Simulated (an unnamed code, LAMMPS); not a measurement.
# Liquid (Rb,Cs)F at 1000 K (104 atoms): cost and accuracy of settings, part 3 of 3

Aim: see how far forces, energy, pressure and gap of liquid (Rb,Cs)F at 1000 K (104 atoms) move when the settings change, and what each change costs. A setting counts as converged where the r.m.s. difference of forces stays under 1 % of the r.m.s. force.

unnamed code; Kohn-Sham DFT, PBE, PAW (set soft_2), plane waves.

The cell: 41 Rb, 11 Cs and 52 F. The network of bonds at the start is that of the classical potential that made the cell. The ion parameters were fitted for water, not for melts. Only the Γ point is sampled in the main run, in a cell whose shortest periodic width is 15 Å. Spin–orbit coupling is left out.

So far. Step 8 (Support functions low): Forces differ from the reference by 0.36 meV/Å r.m.s., 0.11 % of their size, well within a tolerance of 1 %; the energy by -3.8 meV/atom. It took 2.1 min and 16 cycles; the reference's time can't be set against it, since the two runs asked for unlike analyses. Step 9 (Cutoff 600 eV): Forces differ from the reference by 0.2 meV/Å r.m.s., 0.064 % of their size, well within a tolerance of 1 %; the energy by -2.6 meV/atom.

## Step 11: The reference in detail

The comparisons rest on this run, so its electronic structure is set out here.

Length of the force by element:

```
element  coordination  atoms  mean length of the force (eV/Å)  spread   least   most
     Cs           all     11                            0.570   0.189   0.305  0.910
      F           all     52                            0.439   0.203  0.0624  0.824
     Rb           all     41                            0.561   0.225   0.129   1.09
```

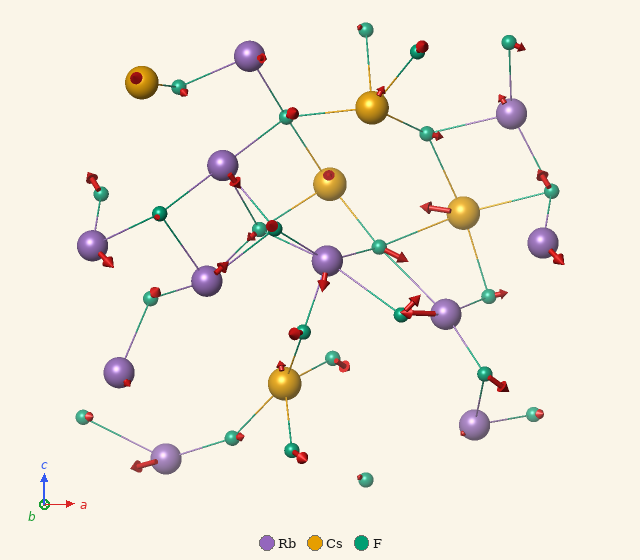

Forces as arrows; the longest in the cell is 1.09 eV/Å. Drawn is a slice 5 Å thick, seen along the normal of the ac plane. Bonds to atoms that aren't drawn are left out.

Löwdin charges by element (they lack the spilled electrons, 0.049 e an atom on average):

```
element  coordination  atoms  mean charge (e)  spread   least    most
     Cs           all     11            0.937   0.006   0.924   0.946
      F           all     52           -0.792  0.0037  -0.800  -0.784
     Rb           all     41            0.876   0.009   0.859   0.900
```

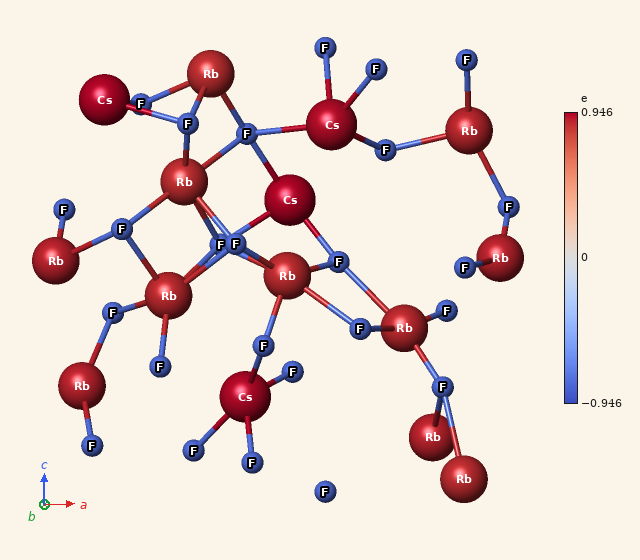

Atoms coloured by Löwdin charge. Drawn is a slice 6 Å thick, seen along the normal of the ac plane. Bonds to atoms that aren't drawn are left out.

States in the cell by windows of 1 eV, zero at the Fermi level; the larger projections on atomic orbitals stand beside the total:

```
from (eV)  to (eV)  total    F p   Rb p  Cs p
      -10       -9   97.7    0.9   95.9   0.2
       -9       -8  132.2    1.6  129.2   0.5
       -8       -7   20.2    0.4   11.5   8.1
       -7       -6   36.8    1.0    0.6  34.8
       -6       -5   20.6    1.0    0.2  19.2
       -5       -3    0.0    0.0    0.0   0.0
       -3       -2   14.0   13.2    0.1   0.3
       -2       -1  141.7  135.4    1.3   0.6
       -1        0  154.6  148.3    1.3   1.3
        0        1    1.7    1.5    0.0   0.1
        1        3    0.0    0.0    0.0   0.0
        3        4    2.4    0.0    0.0   0.0
        4        5   19.2    0.7    0.3   0.1
```

The curve was stored every 0.10 eV, coarse against its broadening of 0.08 eV, so these counts are rough.

With fixed occupations the program's Fermi level is the highest filled level; weight inside the gap is the broadening of levels at its edges.

Between -26 and -10 eV lie 212 more states.

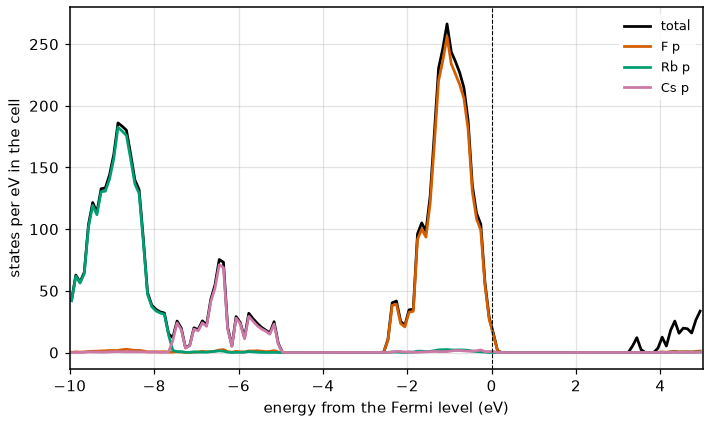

Total and projected density of states, with the broadening of the input.

The levels nearest the highest filled one (over half full), pooled over k-points and spins:

```
level less the highest filled one (eV)  occupation
                                -0.227           2
                                -0.203           2
                                -0.181           2
                                -0.149           2
                               -0.0413           2
                                     0           2
                                  3.43           0
                                  4.05           0
                                  4.29           0
                                  4.30           0
                                  4.42           0
                                  4.57           0
```

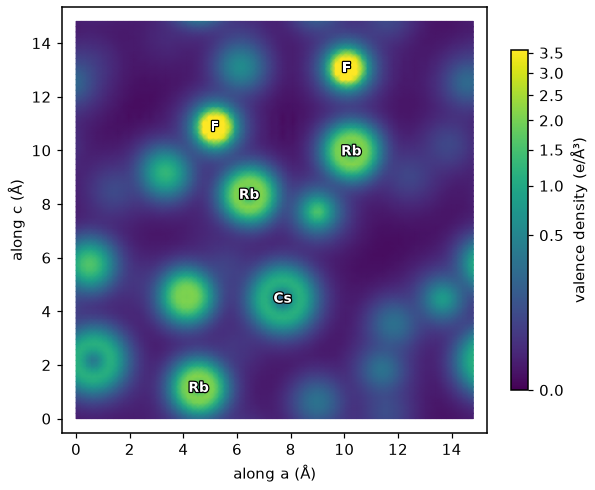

Valence density in the ac plane at fractional y = 0.297, with atoms of Rb and Cs and F within 0.2 Å of it. It is the smooth field of the valence electrons, not physical close to the nuclei. The map starts off the cell's origin, so that atoms lie inside it. The colour scale is stretched toward low values.

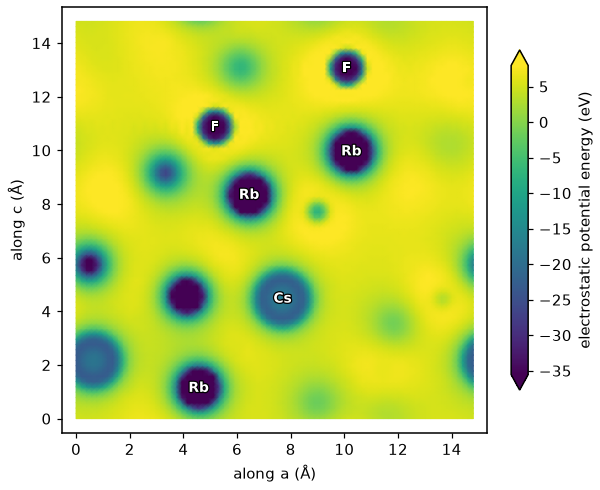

Electrostatic potential energy in the ac plane at fractional y = 0.297, with atoms of Rb and Cs and F within 0.2 Å of it. With pseudopotentials it is smooth inside the atoms' cores, unlike the true potential. The map starts off the cell's origin, so that atoms lie inside it.

Mean Löwdin charges: Cs +0.94, F -0.79, Rb +0.88 e (they miss 0.61 % of the electrons, so they add up to more than the cell's charge).

## Step 12: Structure statistics

These statistics describe the geometry on which the runs were made.

Density 3.04 g/cm³, 31.23 Å³ an atom.

g(r), total and by pair (bins of 0.2 Å):

```
r (Å)  total   F-F  F-Rb  F-Cs  Rb-Rb  Rb-Cs  Cs-Cs
 2.40   0.12  0.00  0.30  0.00   0.00   0.00   0.00
 2.60   1.49  0.00  3.33  1.62   0.00   0.00   0.00
 2.80   2.60  0.00  5.07  5.71   0.00   0.00   0.00
 3.00   1.41  0.00  2.83  2.50   0.16   0.00   0.00
 3.20   0.82  0.27  1.25  2.26   0.15   0.00   0.00
 3.40   0.85  0.91  0.90  0.79   0.80   0.74   0.00
 3.60   0.88  1.24  0.47  0.69   1.30   1.34   0.00
 3.80   0.92  1.51  0.20  0.31   1.18   2.37   4.38
 4.00   1.07  1.55  0.45  0.29   2.09   1.58   1.32
 4.20   1.36  2.33  0.34  0.77   2.08   2.58   2.45
 4.40   0.80  1.09  0.44  0.36   1.50   1.02   0.00
 4.60   0.81  1.31  0.40  0.42   1.23   0.95   1.04
 4.80   0.92  1.45  0.68  0.70   0.81   1.12   0.00
 5.00   0.93  0.99  0.73  1.07   0.99   1.25   1.73
 5.20   0.95  1.02  0.78  0.67   1.30   1.38   0.00
 5.40   1.04  1.48  0.93  0.70   1.00   0.89   0.00
 5.60   1.03  0.77  1.14  1.08   0.74   1.74   1.35
 5.80   0.98  0.63  1.15  1.07   0.77   1.36   1.90
 6.00   1.11  0.63  1.66  1.69   0.56   0.40   0.00
 6.20   1.09  0.67  1.50  1.48   0.92   0.45   0.00
 6.40   1.15  0.70  1.61  1.60   0.60   0.77   1.04
 6.60   0.95  0.89  1.22  0.77   0.71   0.60   0.00
 6.80   1.04  0.85  1.18  1.47   0.80   0.93   0.92
 7.00   0.98  0.86  0.98  1.25   0.97   0.82   2.17
 7.20   0.86  0.77  0.81  0.83   1.13   0.94   0.81
```

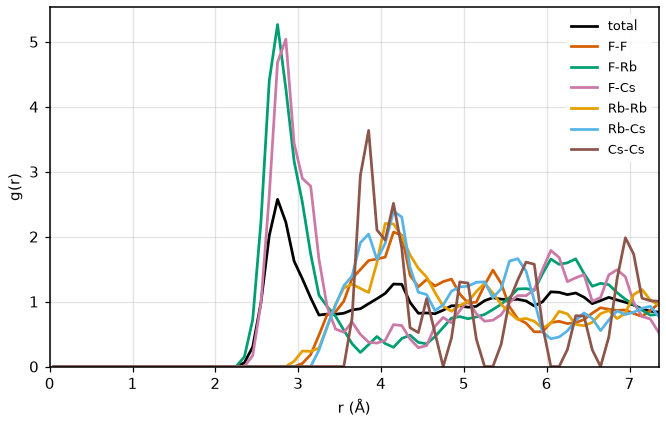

Pair distribution functions, lightly smoothed.

Bonds by pair of elements; cutoffs follow the first minimum of g(r), held within bounds set by covalent radii, and pairs that aren't listed don't count as bonded:

```
pair A-B  cutoff (Å)  bonds  mean length (Å)  spread (Å)  shortest (Å)  B about A  A about B
    F-Rb        3.68    195             2.93       0.277          2.45       3.75       4.76
    F-Cs        3.52     49             2.95        0.21          2.56      0.942       4.46
```

The cutoff for F-Cs falls short of the minimum of g(r), so counts run low and odd coordinations can be artefacts.

How many atoms have how many bonded neighbours:

```
element  mean  3   4   5  6  7
     Cs  4.46  1   5   4  1  0
      F  4.69  2  20  23  6  1
     Rb  4.76  3  10  22  6  0
```

For some of the pairs, g(r) has its first main peak near 4.2 Å (F-F), 2.7 Å (F-Rb) and 2.8 Å (F-Cs).

The surroundings of Rb37, which bears the longest force, nearest first, numbered as they follow in the input and with coordinates relative to it.

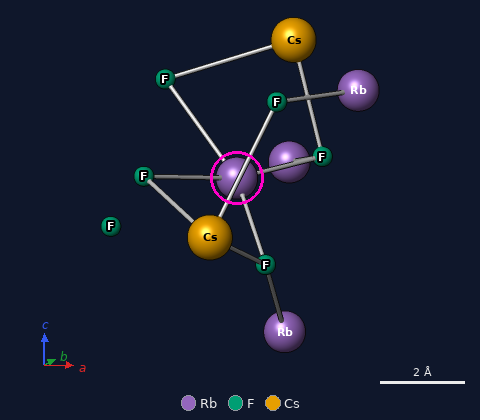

The atoms of the table, within 4.3 Å (arrows a, b, c point along x, y, z); some may hide others; the central atom is ringed.

```
atom      x      y      z  distance (Å)  bonds  Löwdin charge (e)     Fx     Fy  Fz (eV/Å)
Rb37   0.00   0.00   0.00          0.00      4               0.88  -0.99  -0.45       0.09
 F84   1.55   1.95   0.41          2.52      4              -0.79   0.37  -0.01       0.08
 F96   1.18  -1.40  -1.85          2.61      5              -0.79   0.57   0.30      -0.43
 F91  -1.63  -2.37   0.20          2.88      5              -0.79   0.42   0.09       0.43
 F63  -2.12   0.95   2.14          3.16      5              -0.79   0.65  -0.12      -0.32
Cs44   0.72   2.04   3.15          3.82      5               0.94  -0.83   0.37       0.11
Rb23   1.02   1.02  -3.74          4.01      4               0.89  -0.11   0.01      -0.08
 Rb5   3.15  -0.71   2.39          4.01      4               0.89   0.36  -0.43      -0.37
Cs48   0.50  -3.92  -0.97          4.07      4               0.94   0.04   0.59       0.28
Rb29   0.10   4.16  -0.06          4.16      5               0.86   0.56  -0.32      -0.33
 F77   1.81  -3.07   2.28          4.24      4              -0.80  -0.05   0.00      -0.03
 F73  -3.59   1.79  -1.58          4.31      3              -0.80   0.42   0.49      -0.32
```

The column of bonds counts only the pairs F-Rb within 3.68 Å, F-Cs within 3.52 Å; other neighbours, such as metal atoms beside each other in a compound, aren't counted, and periodic images can show an atom twice.

## Step 13: Summary of results

| Property | Result |
| --- | --- |
| free energy per atom | -2293.1283 eV/atom |
| pressure | -0.2134 GPa |
| r.m.s. force component | 0.3159 eV/Å |
| gap (highest filled to lowest empty level) | 3.426 eV |
| wall time of the 7 DFT runs | 9.4 min |

**Reading.** Tightening the reference moves its forces by 0.064 % with a cutoff of 600 eV and 0.024 % with the k-mesh 2×2×2, within the tolerance. Of the other numerical variants, support functions medium (0.089 %), support functions low (0.11 %) and cutoff 350 eV (0.70 %) stay within 1 % of the reference. The change to functional LDA moves the forces by 104 meV/Å r.m.s. (33 %). At 104 atoms the fastest of the runs at a preset level, support functions low, takes roughly 6.2 times the time of plane waves (whose run also made extra analyses, so the like-for-like ratio is larger), in 16 SCF cycles against 9. Differences between support functions and plane waves include what basis error the plane-wave run still has.

The highest filled and lowest empty levels differ by 3.43 eV (at Γ alone); a semilocal functional tends to put such gaps too low. In a disordered cell it changes from sample to sample and from frame to frame.

**Limits.** The force components of 0.32 eV/Å r.m.s. come partly from thermal motion and partly from the difference between the classical potential and DFT. The pressure of a single frame lacks the kinetic term.

Wall times in the study that this comes from, which may hold more runs than are used here (Cs11Rb41F52, 104 atoms), on shared hosts:

| program | run | level | k-mesh | cutoff | hardware | wall time |
| --- | --- | --- | --- | --- | --- | --- |
| unnamed code | SCF and DOS | PBE | 1×1×1 | 420 eV | 8 threads of Intel Xeon Platinum 8488C (Sapphire Rapids) | 21 s |
| unnamed code | SCF and DOS | LDA | 1×1×1 | 420 eV | 8 threads of Intel Xeon Platinum 8488C (Sapphire Rapids) | 21 s |
| unnamed code | SCF and DOS | PBE, medium-accuracy support functions | 1×1×1 | 631 eV | 8 threads of Intel Xeon Platinum 8488C (Sapphire Rapids) | 2.6 min |
| unnamed code | SCF and DOS | PBE | 2×2×2 | 420 eV | 8 threads of Intel Xeon Platinum 8488C (Sapphire Rapids) | 3.2 min |
| unnamed code | SCF and DOS | PBE | 1×1×1 | 350 eV | 8 threads of Intel Xeon Platinum 8488C (Sapphire Rapids) | 15 s |
| unnamed code | SCF and DOS | PBE, low-accuracy support functions | 1×1×1 | 420 eV | 8 threads of Intel Xeon Platinum 8488C (Sapphire Rapids) | 2.1 min |
| unnamed code | SCF and DOS | PBE | 1×1×1 | 600 eV | 8 threads of Intel Xeon Platinum 8488C (Sapphire Rapids) | 31 s |

[Logs are printed without paths, hosts, clocks, repeated set-up lines and the standing remarks that a program may print on its own settings, such as how far it seeks lower states.]

[Hosts, paths, dates, database ids (printed as entryN), source tags and the programs' standing remarks are cut or masked in the printed files.]
